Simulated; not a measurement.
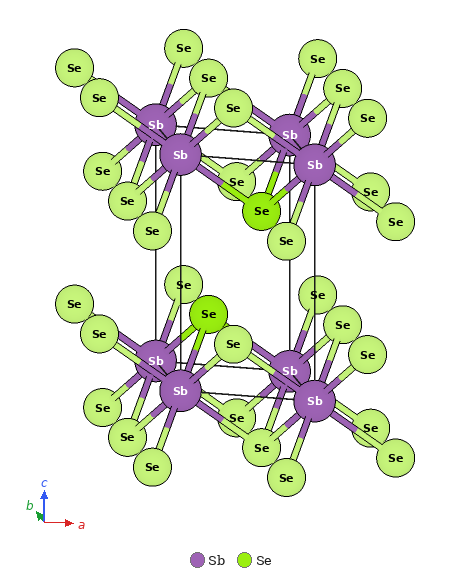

Drawn in the ball-and-stick manner and seen slightly off an axis. The edges of the conventional unit cell are marked. Atoms just outside the outline that bond to atoms inside are added, in fainter colours.

SbSe₂, cadmium iodide (CdI₂, 1T) type, space group P-3m1 (No. 164), a = 3.892 Å, b = 3.892 Å, c = 6.600 Å, α = 90.00°, β = 90.00°, γ = 120.00°. The initial geometry was a structure type filled with these elements by a generator (whether the compound takes this form wasn't checked). Earlier steps of the study may have refined or changed the cell and positions. An electronic-structure calculation with the program was run on it.

This one geometry was computed with an electronic-structure code (DFT, plane waves, PAW) at three levels of theory: PBEsol, PBE with spin-orbit coupling and PBE.

Which level gives the highest pressure at this volume, and what does that say about its equilibrium volume?

Highest: PBE with spin-orbit coupling (0.1 GPa) and PBE (0.0 GPa), which points to the largest equilibrium volume. Lowest, with the smallest volume: PBEsol (-2.5 GPa). Levels within 0.5 GPa of each other can't be told apart.

How does the band gap change with the level of theory?

All levels give a metal.

Collect the results in a table.

| level | cutoff (eV) | k-mesh of the run's cell | gap (eV) | pressure (GPa) |
| --- | --- | --- | --- | --- |
| PBEsol | 420 | 12×12×8 | metal | -2.5 |
| PBE with spin-orbit coupling | 420 | 12×12×8 | metal | 0.1 |
| PBE | 420 | 12×12×8 | metal | 0.0 |

Gaps are taken on the k-mesh, the band path or extra points of each run.

Wall time of the runs with 3 atoms in the input: PBE single point, 64 s; PBEsol single point, 66 s; PBE single point with spin-orbit coupling, 4.1 min. They ran on one thread of Arm Neoverse V1. Launch command: `dft run input.yaml --threads 1 --pin off --max-ram 2560MiB --backend cpu --events-out ev --progress --plain --runs-dir out`. Each time covers all that its run computed. The hosts were shared, so the times are rough. The program was a development build.
